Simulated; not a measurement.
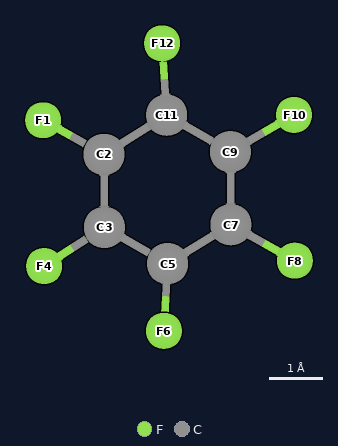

Fig. 1: The starting structure (ball-and-stick view, seen at a tilt; atoms are numbered from 1 in the order of the input).

Run report: C6F6 (charge −1), geometry relaxation

- system: C6F6, charge −1, multiplicity 2
- method: UKS PBE0-D4/def2-TZVPD

Figures and captions count atoms from 1; the log counts them from 0 in places.

**Output**
```
The last accepted step is kept in [file] (removed where the run ends without a failure and the disk answers)
Engine: dft, x86_64-unknown-linux-gnu
Functional definition: PBE0
  parameter a = 0.25
  parameter kappa = 0.804
  parameter beta = 0.06672455060314922
  exchange = (1 - a)*pbe_x(kappa = kappa, mu = beta*pi^2/3) + a*exact_x
  correlation = pbe_c(beta = beta)
2226 factors; their error is unknown
mean field evaluation 1: about -22505.8744 eV, gradient 2.5e1 eV
mean field evaluation 2: about -22506.1525 eV, gradient 2.2e1 eV
mean field evaluation 4: about -22508.3287 eV, gradient 1.9e0 eV
mean field evaluation 8: about -22508.3399 eV, gradient 1.9e-1 eV
mean field evaluation 16: about -22508.3931 eV, gradient 5.9e-4 eV
mean field -22508.39307071 eV, -827.1681886119 hartree, gradient 1.9e-5 eV, S^2 0.761874; 0 other end points of the search recorded, 0 dependent functions left out
the calculation of the forces begins
reference -22508.39312723 eV, -827.1681906889 hartree; 46, 45 occupied and 416, 417 virtual orbitals, 2226 factors
relax step   1: F+E_penalty+E_count = -22508.72104580 eV  Δ(F+E_penalty+E_count) = +0.000e0 eV  max|allowed force component| = 9.079e-1 eV/Å  Δτ_max = 0.0000 Å  (54 SCF iters, accepted)
these checks for a lower state are left out or cut short: starts, cluster_reference, orbital_swaps, neighbouring_geometries, increment
2226 factors; their error is unknown
mean field -22508.48730711 eV, -827.1716517356 hartree, gradient 1.6e-5 eV, S^2 0.762046; 0 other end points of the search recorded, 0 dependent functions left out
the calculation of the forces begins
reference -22508.48736317 eV, -827.1716537960 hartree; 46, 45 occupied and 416, 417 virtual orbitals, 2226 factors
relax step   2: F+E_penalty+E_count = -22508.81821626 eV  Δ(F+E_penalty+E_count) = -9.717e-2 eV  max|allowed force component| = 4.297e-1 eV/Å  Δτ_max = 0.0382 Å  (56 SCF iters, accepted)
these checks for a lower state are left out or cut short: starts, cluster_reference, orbital_swaps, neighbouring_geometries, increment
2226 factors; their error is unknown
mean field evaluation 32: about -22508.4544 eV, gradient 2.8e-2 eV
mean field -22508.50362228 eV, -827.1722513071 hartree, gradient 2.2e-5 eV, S^2 0.761569; 0 other end points of the search recorded, 0 dependent functions left out
the calculation of the forces begins
reference -22508.50367774 eV, -827.1722533452 hartree; 46, 45 occupied and 416, 417 virtual orbitals, 2226 factors
relax step   3: F+E_penalty+E_count = -22508.83585405 eV  Δ(F+E_penalty+E_count) = -1.764e-2 eV  max|allowed force component| = 9.894e-2 eV/Å  Δτ_max = 0.0193 Å  (54 SCF iters, accepted)
these checks for a lower state are left out or cut short: starts, cluster_reference, orbital_swaps, neighbouring_geometries, increment
2226 factors; their error is unknown
mean field -22508.50424139 eV, -827.1722740589 hartree, gradient 2.5e-5 eV, S^2 0.761650; 0 other end points of the search recorded, 0 dependent functions left out
the calculation of the forces begins
reference -22508.50429687 eV, -827.1722760978 hartree; 46, 45 occupied and 416, 417 virtual orbitals, 2226 factors
relax step   4: F+E_penalty+E_count = -22508.83638053 eV  Δ(F+E_penalty+E_count) = -5.265e-4 eV  max|allowed force component| = 3.540e-2 eV/Å  Δτ_max = 0.0039 Å  (56 SCF iters, accepted)
these checks for a lower state are left out or cut short: starts, cluster_reference, orbital_swaps, neighbouring_geometries, increment
2226 factors; their error is unknown
mean field -22508.50434151 eV, -827.1722777382 hartree, gradient 1.7e-5 eV, S^2 0.761691; 0 other end points of the search recorded, 0 dependent functions left out
the calculation of the forces begins
reference -22508.50439700 eV, -827.1722797776 hartree; 46, 45 occupied and 416, 417 virtual orbitals, 2226 factors
relax step   5: F+E_penalty+E_count = -22508.83643762 eV  Δ(F+E_penalty+E_count) = -5.710e-5 eV  max|allowed force component| = 1.052e-2 eV/Å  Δτ_max = 0.0022 Å  (56 SCF iters, accepted)
these checks for a lower state are left out or cut short: starts, cluster_reference, orbital_swaps, neighbouring_geometries, increment
2226 factors; their error is unknown
mean field -22508.50435408 eV, -827.1722782004 hartree, gradient 2.1e-5 eV, S^2 0.761717; 0 other end points of the search recorded, 0 dependent functions left out
the calculation of the forces begins
reference -22508.50440959 eV, -827.1722802401 hartree; 46, 45 occupied and 416, 417 virtual orbitals, 2226 factors
relax step   6: F+E_penalty+E_count = -22508.83644746 eV  Δ(F+E_penalty+E_count) = -9.838e-6 eV  max|allowed force component| = 4.046e-3 eV/Å  Δτ_max = 0.0013 Å  (55 SCF iters, accepted)
these checks for a lower state are left out or cut short: starts, cluster_reference, orbital_swaps, neighbouring_geometries, increment
2226 factors; their error is unknown
mean field evaluation 64: about -22508.5044 eV, gradient 2.5e-5 eV
mean field -22508.50435055 eV, -827.1722780703 hartree, gradient 2.5e-5 eV, S^2 0.761748; 0 other end points of the search recorded, 0 dependent functions left out
the calculation of the forces begins
reference -22508.50440606 eV, -827.1722801103 hartree; 46, 45 occupied and 416, 417 virtual orbitals, 2226 factors
relax step   7: F+E_penalty+E_count = -22508.83644755 eV  Δ(F+E_penalty+E_count) = -8.948e-8 eV  max|allowed force component| = 5.235e-3 eV/Å  Δτ_max = 0.0013 Å  (57 SCF iters, accepted)
these checks for a lower state are left out or cut short: starts, cluster_reference, orbital_swaps, neighbouring_geometries, increment
2226 factors; their error is unknown
mean field -22508.50435313 eV, -827.1722781651 hartree, gradient 2.4e-5 eV, S^2 0.761734; 0 other end points of the search recorded, 0 dependent functions left out
the calculation of the forces begins
reference -22508.50440863 eV, -827.1722802050 hartree; 46, 45 occupied and 416, 417 virtual orbitals, 2226 factors
relax step   8: F+E_penalty+E_count = -22508.83644990 eV  Δ(F+E_penalty+E_count) = -2.354e-6 eV  max|allowed force component| = 8.692e-4 eV/Å  Δτ_max = 0.0008 Å  (54 SCF iters, accepted)
2226 factors; their error is unknown
mean field evaluation 96: about -22508.5044 eV, gradient 7.6e-3 eV
```

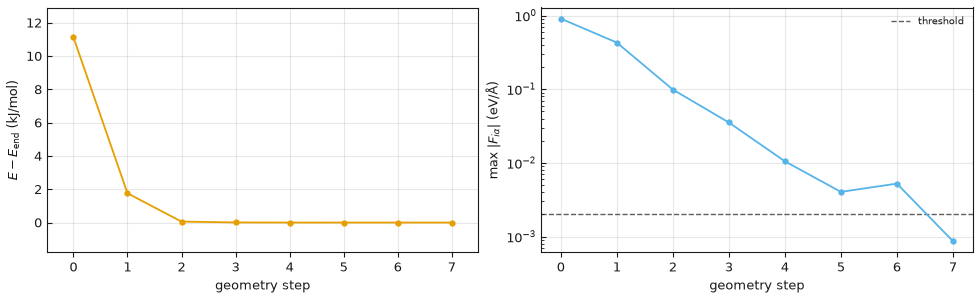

Fig. 2: Progress of the relaxation, step by step (the first geometry is step 0 here and step 1 in the log).

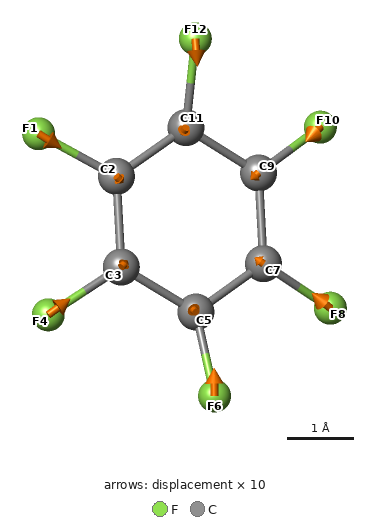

Fig. 3: The starting structure with the displacements as orange arrows, magnified 10 times (ball-and-stick view, seen at a tilt). The two geometries are laid on each other by the best rigid fit. The largest moves after the best rigid fit, 0.043 Å, are those of F4, F6, F10 and F12. By element the largest moves are F 0.043 Å, C 0.020 Å. Distances before and after: C3–F4 1.390 → 1.364 Å, C11–F12 1.405 → 1.380 Å, C2–C3 1.386 → 1.366 Å, C2–C11 1.407 → 1.395 Å. Over 7 geometry steps the energy falls by 11.1 kJ/mol. The largest force component goes from 0.91 to 0.00087 eV/Å. (Atoms are counted from 1 in the order of the input.)

```
mean field -22508.50435313 eV, -827.1722781651 hartree, gradient 1.9e-5 eV, S^2 0.761734; 1 other end points of the search recorded, 0 dependent functions left out
the calculation of the forces begins
reference -22508.50440863 eV, -827.1722802050 hartree; 46, 45 occupied and 416, 417 virtual orbitals, 2226 factors
Total energy: -22508.83650541 eV, -827.1844845365 hartree
Atom 0 at     2.663858     0.544798     0.327166 Å, force     0.000196    -0.000136     0.000297 eV/Å
Atom 1 at     1.348346     0.273938     0.092190 Å, force    -0.000009     0.000436    -0.000304 eV/Å
Atom 2 at     0.924827    -1.022705     0.021887 Å, force    -0.000868    -0.000494     0.000147 eV/Å
Atom 3 at     1.820189    -2.037514     0.188468 Å, force     0.000011    -0.000046    -0.000200 eV/Å
Atom 4 at    -0.434216    -1.328416    -0.061142 Å, force     0.000503     0.000787    -0.000134 eV/Å
Atom 5 at    -0.815390    -2.529181    -0.625253 Å, force     0.000414     0.000031     0.000228 eV/Å
Atom 6 at    -1.350580    -0.276613    -0.029049 Å, force     0.000319    -0.000825    -0.000317 eV/Å
Atom 7 at    -2.678777    -0.562410     0.086400 Å, force    -0.000533     0.000336     0.000294 eV/Å
Atom 8 at    -0.927071     1.020023     0.041444 Å, force     0.000549     0.000185     0.000245 eV/Å
Atom 9 at    -1.835283     2.019805     0.228172 Å, force     0.000237     0.000101    -0.000184 eV/Å
Atom 10 at     0.433476     1.327488     0.083062 Å, force    -0.000382    -0.000051    -0.000442 eV/Å
Atom 11 at     0.850729     2.570488    -0.348555 Å, force    -0.000437    -0.000326     0.000370 eV/Å
Dipole moment:    -0.000102    -0.000206     0.001211 e Å
```

**Trajectory as extended XYZ (Å, eV, eV/Å), 8 frames, from step=1 to step=8**
```
12
Properties=species:S:1:pos:R:3:forces:R:3 step=1 energy=-22508.72105
F     2.7034    0.5562    0.3369   -0.9011  -0.1794  -0.1379
C     1.3642    0.2797    0.0899    0.0225  -0.3295   0.0135
C     0.9345   -1.0363    0.0188    0.2115   0.2504   0.0471
F     1.8444   -2.0709    0.2004   -0.6154   0.6873  -0.0946
C    -0.4367   -1.3370   -0.0790   -0.0308  -0.0870  -0.0731
F    -0.8288   -2.5704   -0.6239    0.2425   0.7567   0.2532
C    -1.3662   -0.2819   -0.0331   -0.0232   0.3241   0.0387
F    -2.7188   -0.5746    0.0912    0.9079   0.1886  -0.0559
C    -0.9365    1.0340    0.0390   -0.2164  -0.2545   0.0111
F    -1.8606    2.0520    0.2420    0.6236  -0.6781  -0.1084
C     0.4373    1.3377    0.0667    0.0374   0.0975  -0.0661
F     0.8640    2.6113   -0.3441   -0.2584  -0.7762   0.1724
12
Properties=species:S:1:pos:R:3:forces:R:3 step=2 energy=-22508.81822
F     2.6763    0.5485    0.3412   -0.4244  -0.0843  -0.1012
C     1.3516    0.2757    0.0878    0.2271  -0.1220   0.0976
C     0.9267   -1.0255    0.0175    0.2487  -0.0454   0.1049
F     1.8270   -2.0491    0.2061   -0.2883   0.3271  -0.0819
C    -0.4339   -1.3277   -0.0688   -0.0730  -0.2365  -0.1840
F    -0.8177   -2.5376   -0.6400    0.0979   0.3097   0.1634
C    -1.3535   -0.2779   -0.0339   -0.2328   0.1124   0.0903
F    -2.6922   -0.5673    0.0983    0.4297   0.0918  -0.0621
C    -0.9286    1.0233    0.0373   -0.2577   0.0365   0.0906
F    -1.8435    2.0298    0.2470    0.2953  -0.3197  -0.0888
C     0.4338    1.3275    0.0757    0.0868   0.2550  -0.1596
F     0.8541    2.5801   -0.3634   -0.1094  -0.3246   0.1310
12
Properties=species:S:1:pos:R:3:forces:R:3 step=3 energy=-22508.83585
F     2.6634    0.5448    0.3283   -0.0001   0.0040   0.0055
C     1.3475    0.2734    0.0942    0.0563   0.0350  -0.0189
C     0.9245   -1.0219    0.0242    0.0218  -0.0610  -0.0231
F     1.8193   -2.0373    0.1931   -0.0030  -0.0023   0.0038
C    -0.4332   -1.3253   -0.0656   -0.0299  -0.0989   0.0179
F    -0.8145   -2.5272   -0.6304    0.0114   0.0357   0.0132
C    -1.3499   -0.2762   -0.0270   -0.0539  -0.0337  -0.0261
F    -2.6783   -0.5626    0.0869   -0.0010  -0.0042   0.0055
C    -0.9269    1.0191    0.0438   -0.0213   0.0628  -0.0191
F    -1.8348    2.0191    0.2335    0.0034   0.0019   0.0038
C     0.4328    1.3248    0.0785    0.0289   0.0988   0.0271
F     0.8503    2.5689   -0.3547   -0.0127  -0.0382   0.0105
12
Properties=species:S:1:pos:R:3:forces:R:3 step=4 energy=-22508.83638
F     2.6638    0.5450    0.3280   -0.0016   0.0014  -0.0014
C     1.3484    0.2740    0.0919    0.0125  -0.0140  -0.0013
C     0.9249   -1.0226    0.0218    0.0153   0.0033   0.0005
F     1.8195   -2.0377    0.1924   -0.0018   0.0005  -0.0026
C    -0.4338   -1.3269   -0.0636   -0.0093  -0.0346   0.0020
F    -0.8149   -2.5282   -0.6269    0.0000   0.0002   0.0015
C    -1.3506   -0.2766   -0.0294   -0.0119   0.0136  -0.0012
F    -2.6787   -0.5628    0.0867    0.0013  -0.0010  -0.0011
C    -0.9271    1.0200    0.0415   -0.0161  -0.0033  -0.0006
F    -1.8350    2.0196    0.2326    0.0025  -0.0002  -0.0027
C     0.4332    1.3263    0.0806    0.0094   0.0354   0.0046
F     0.8504    2.5696   -0.3509   -0.0005  -0.0013   0.0023
12
Properties=species:S:1:pos:R:3:forces:R:3 step=5 energy=-22508.83644
F     2.6640    0.5450    0.3269   -0.0001   0.0007  -0.0004
C     1.3486    0.2740    0.0917   -0.0030  -0.0105  -0.0007
C     0.9250   -1.0228    0.0216    0.0012   0.0099   0.0013
F     1.8199   -2.0377    0.1906   -0.0003   0.0000  -0.0014
C    -0.4341   -1.3278   -0.0622   -0.0009  -0.0078   0.0021
F    -0.8153   -2.5290   -0.6251   -0.0007  -0.0022  -0.0013
C    -1.3508   -0.2766   -0.0296    0.0035   0.0102   0.0002
F    -2.6789   -0.5626    0.0857   -0.0001  -0.0004  -0.0002
C    -0.9273    1.0202    0.0412   -0.0018  -0.0100   0.0005
F    -1.8352    2.0198    0.2307    0.0008   0.0002  -0.0016
C     0.4334    1.3271    0.0820    0.0010   0.0082   0.0021
F     0.8506    2.5703   -0.3489    0.0006   0.0017  -0.0005
12
Properties=species:S:1:pos:R:3:forces:R:3 step=6 energy=-22508.83645
F     2.6640    0.5449    0.3264    0.0003   0.0002   0.0003
C     1.3484    0.2740    0.0919   -0.0022  -0.0037  -0.0005
C     0.9249   -1.0227    0.0218   -0.0018   0.0040   0.0008
F     1.8200   -2.0376    0.1895    0.0002   0.0000  -0.0005
C    -0.4342   -1.3282   -0.0614    0.0012  -0.0009   0.0007
F    -0.8153   -2.5293   -0.6248   -0.0004  -0.0011  -0.0010
C    -1.3507   -0.2766   -0.0293    0.0026   0.0036  -0.0001
F    -2.6789   -0.5624    0.0854   -0.0006  -0.0001   0.0005
C    -0.9272    1.0201    0.0414    0.0014  -0.0040   0.0007
F    -1.8352    2.0198    0.2294    0.0001   0.0000  -0.0007
C     0.4335    1.3274    0.0829   -0.0011   0.0012   0.0002
F     0.8507    2.5705   -0.3483    0.0003   0.0007  -0.0004
12
Properties=species:S:1:pos:R:3:forces:R:3 step=7 energy=-22508.83645
F     2.6638    0.5448    0.3275    0.0012   0.0001  -0.0004
C     1.3484    0.2739    0.0921   -0.0032   0.0021   0.0016
C     0.9249   -1.0228    0.0220   -0.0019   0.0004   0.0001
F     1.8202   -2.0375    0.1888    0.0002  -0.0006  -0.0008
C    -0.4342   -1.3284   -0.0611   -0.0012   0.0052  -0.0012
F    -0.8154   -2.5288   -0.6259    0.0001  -0.0032   0.0005
C    -1.3506   -0.2766   -0.0290    0.0040  -0.0036   0.0004
F    -2.6787   -0.5625    0.0867   -0.0017   0.0007   0.0000
C    -0.9271    1.0201    0.0415    0.0006  -0.0012   0.0009
F    -1.8354    2.0197    0.2285    0.0004   0.0012  -0.0009
C     0.4334    1.3275    0.0829    0.0022  -0.0017  -0.0013
F     0.8508    2.5703   -0.3492   -0.0008   0.0005   0.0010
12
Properties=species:S:1:pos:R:3:forces:R:3 step=8 energy=-22508.83645
F     2.6639    0.5448    0.3272    0.0002  -0.0001   0.0003
C     1.3483    0.2739    0.0922    0.0000   0.0004  -0.0003
C     0.9248   -1.0227    0.0219   -0.0009  -0.0005   0.0001
F     1.8202   -2.0375    0.1885    0.0000   0.0000  -0.0002
C    -0.4342   -1.3284   -0.0611    0.0005   0.0008  -0.0001
F    -0.8154   -2.5292   -0.6253    0.0004   0.0000   0.0002
C    -1.3506   -0.2766   -0.0290    0.0003  -0.0008  -0.0003
F    -2.6788   -0.5624    0.0864   -0.0005   0.0003   0.0003
C    -0.9271    1.0200    0.0414    0.0005   0.0002   0.0002
F    -1.8353    2.0198    0.2282    0.0002   0.0001  -0.0002
C     0.4335    1.3275    0.0831   -0.0004  -0.0001  -0.0004
F     0.8507    2.5705   -0.3486   -0.0004  -0.0003   0.0004
```

This output came from the following input.

**Input file**
```yaml
crystal:
  periodic: [false, false, false]
  atoms:
    - { symbol: F, position_ang: [2.7034383, 0.55621178, 0.33686073] }
    - { symbol: C, position_ang: [1.36418066, 0.27966544, 0.08993087] }
    - { symbol: C, position_ang: [0.93448939, -1.03628951, 0.0188064] }
    - { symbol: F, position_ang: [1.8443919, -2.07091497, 0.20035225] }
    - { symbol: C, position_ang: [-0.43673279, -1.33701547, -0.07899531] }
    - { symbol: F, position_ang: [-0.82883206, -2.57036541, -0.62391888] }
    - { symbol: C, position_ang: [-1.36616102, -0.28193525, -0.0330803] }
    - { symbol: F, position_ang: [-2.71882541, -0.57463385, 0.0912293] }
    - { symbol: C, position_ang: [-0.93647342, 1.03396888, 0.03899851] }
    - { symbol: F, position_ang: [-1.8605978, 2.05198527, 0.24202812] }
    - { symbol: C, position_ang: [0.43727618, 1.33767893, 0.06664954] }
    - { symbol: F, position_ang: [0.86395607, 2.61134417, -0.34407123] }
magnetization:
  spin_polarized: true
  initial_magnetization: 1
total_charge: -1
basis:
  gaussian: { orbitals: def2-TZVPD }
hamiltonian:
  xc: pbe0
  dispersion: d4
relax:
  f_tol: 0.002
  max_steps: 150
```

Launched with:
```bash
dft run input.yaml --threads 8 --pin off --max-ram 22528MiB --backend cpu --events-out ev --progress --plain --runs-dir out
```

**Key numbers**

```tsv
quantity	value
outcome	converged
total energy	−22508.8365 eV
mean-field energy	−22508.5044 eV
⟨S²⟩	0.762
SCF solution under orbital rotations	stable
largest force (length of the vector) at the end	0.001 eV/Å
hardware	8 threads of AMD EPYC (Zen 5), 32 GiB of memory available, shared host
wall time	80 s (CPU time 10 min)
peak memory	3.4 GiB
```
